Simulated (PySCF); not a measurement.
## Run report: CF$_{3}$ (charge +1), geometry relaxation

- system: CF$_{3}$, charge +1, SMILES FC(F)=[F+]
- method: PBE0-D3(BJ)/def2-SVP geometry optimisation, gas phase (PySCF 2.14.0)

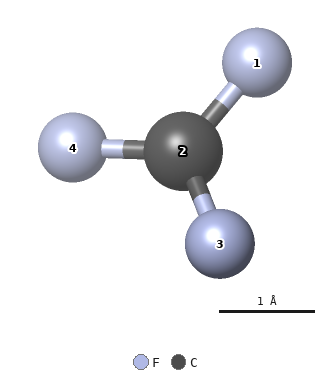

The input geometry (ball-and-stick view, seen at a tilt; atoms are numbered from 1 in the order of the input). Bond lengths as drawn: C–F 1.24 Å.

Input
```
{"job": {"xc": "PBE0", "basis": "def2-SVP", "d3": "d3bj", "grid": 1, "kind": "geom"}, "charge": 1, "multiplicity": 1}
F      1.097475    -0.594724    -0.281364
C      0.002459    -0.019321    -0.307063
F     -1.042733    -0.676175    -0.224724
F     -0.047572     1.212298    -0.414661
```

The first line tells a small driver script what to run in PySCF; the rest is the geometry in Å.

Hardware: 1 CPU thread, shared host.

Run as:
```bash
OMP_NUM_THREADS=1 python <driver script> task.json out
```

Output
```
step   0  E = -336.65480580  max force = 0.014188
step   1  E = -336.65527181  max force = 0.001126
step   2  E = -336.65527063  max force = 0.001687
step   3  E = -336.65527680  max force = 0.000535
step   4  E = -336.65528002  max force = 0.000395
step   5  E = -336.65528669  max force = 0.000875
step   6  E = -336.65528890  max force = 0.000687
step   7  E = -336.65529262  max force = 0.000467
step   8  E = -336.65529391  max force = 0.000173
optimisation converged
```

Trajectory as extended XYZ (Å, eV, eV/Å), 9 frames, from step=0 to step=8
```
4
Properties=species:S:1:pos:R:3:forces:R:3 step=0 energy=-9160.84388
F     1.0975   -0.5947   -0.2814   -0.6181   0.3485  -0.0207
C     0.0025   -0.0193   -0.3071   -0.0018  -0.0034  -0.0058
F    -1.0427   -0.6762   -0.2247    0.6024   0.3844  -0.0232
F    -0.0476    1.2123   -0.4147    0.0174  -0.7296   0.0497
4
Properties=species:S:1:pos:R:3:forces:R:3 step=1 energy=-9160.85656
F     1.1366   -0.4893   -0.2993    0.0456  -0.0075  -0.0073
C     0.0025   -0.0198   -0.3074    0.0053   0.0035   0.0128
F    -0.9699   -0.7591   -0.1887   -0.0579  -0.0530   0.0156
F    -0.1596    1.1903   -0.4324    0.0071   0.0571  -0.0211
4
Properties=species:S:1:pos:R:3:forces:R:3 step=2 energy=-9160.85652
F     1.1374   -0.4881   -0.3013    0.0018  -0.0025   0.0285
C     0.0023   -0.0197   -0.3043   -0.0021  -0.0050  -0.0868
F    -0.9701   -0.7604   -0.1847    0.0047   0.0025   0.0386
F    -0.1600    1.1902   -0.4375   -0.0045   0.0050   0.0197
4
Properties=species:S:1:pos:R:3:forces:R:3 step=3 energy=-9160.85669
F     1.1375   -0.4880   -0.3008   -0.0126   0.0021   0.0081
C     0.0022   -0.0198   -0.3061   -0.0019  -0.0015  -0.0275
F    -0.9700   -0.7607   -0.1833    0.0196   0.0188   0.0167
F    -0.1601    1.1905   -0.4377   -0.0051  -0.0194   0.0026
4
Properties=species:S:1:pos:R:3:forces:R:3 step=4 energy=-9160.85678
F     1.1379   -0.4874   -0.3015   -0.0160   0.0020  -0.0013
C     0.0022   -0.0199   -0.3069   -0.0021   0.0000   0.0005
F    -0.9693   -0.7604   -0.1769    0.0203   0.0181   0.0065
F    -0.1612    1.1898   -0.4424   -0.0023  -0.0200  -0.0057
4
Properties=species:S:1:pos:R:3:forces:R:3 step=5 energy=-9160.85696
F     1.1381   -0.4869   -0.3058   -0.0134   0.0078  -0.0169
C     0.0022   -0.0198   -0.3084    0.0009  -0.0069   0.0450
F    -0.9666   -0.7581   -0.1484    0.0112   0.0272  -0.0150
F    -0.1640    1.1869   -0.4653    0.0012  -0.0282  -0.0131
4
Properties=species:S:1:pos:R:3:forces:R:3 step=6 energy=-9160.85702
F     1.1382   -0.4878   -0.3084   -0.0224  -0.0225  -0.0097
C     0.0024   -0.0207   -0.3081   -0.0022   0.0226   0.0353
F    -0.9677   -0.7536   -0.1344    0.0221  -0.0098  -0.0117
F    -0.1633    1.1842   -0.4769    0.0024   0.0098  -0.0139
4
Properties=species:S:1:pos:R:3:forces:R:3 step=7 energy=-9160.85712
F     1.1358   -0.4924   -0.3098    0.0145   0.0000  -0.0054
C     0.0025   -0.0198   -0.3074    0.0008  -0.0037   0.0102
F    -0.9681   -0.7498   -0.1269   -0.0240  -0.0125  -0.0008
F    -0.1606    1.1842   -0.4837    0.0087   0.0161  -0.0039
4
Properties=species:S:1:pos:R:3:forces:R:3 step=8 energy=-9160.85716
F     1.1348   -0.4946   -0.3094    0.0025  -0.0004   0.0012
C     0.0024   -0.0198   -0.3068    0.0000  -0.0047  -0.0074
F    -0.9703   -0.7488   -0.1316   -0.0024   0.0089   0.0017
F    -0.1573    1.1853   -0.4800   -0.0001  -0.0038   0.0045
```

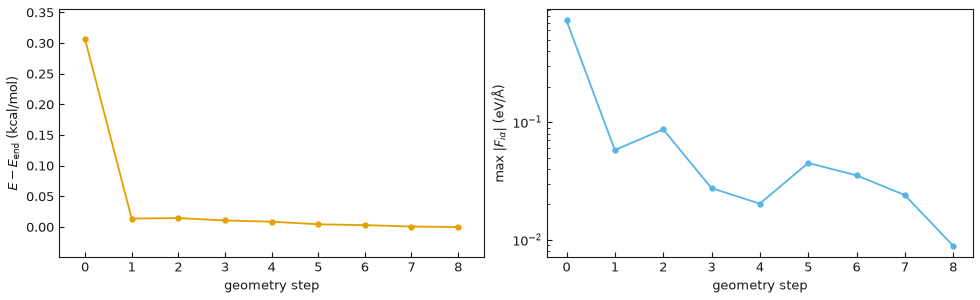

Progress of the relaxation, step by step (steps are counted from 0). The atom that moves furthest after the best rigid fit is F4 (0.010 Å). By element the largest moves are F 0.010 Å, C 0.001 Å. Among the contacts that change: C2–F3 1.237 → 1.228 Å. Over 8 geometry steps the energy falls by 0.31 kcal/mol. Largest force component: 0.73 eV/Å at the start, 0.0089 eV/Å at the end. (Atoms are counted from 1 in the order of the input.)

Summary

```json
{"quantity": "outcome", "value": "converged"}
{"quantity": "total energy", "value": "−336.655294 hartree"}
{"quantity": "point group", "value": "D3h"}
{"quantity": "wall time", "value": "11 s"}
{"quantity": "peak memory", "value": "0.4 GiB"}
```

Hardware used: one thread of Arm Neoverse N1. The machine was shared with other jobs.
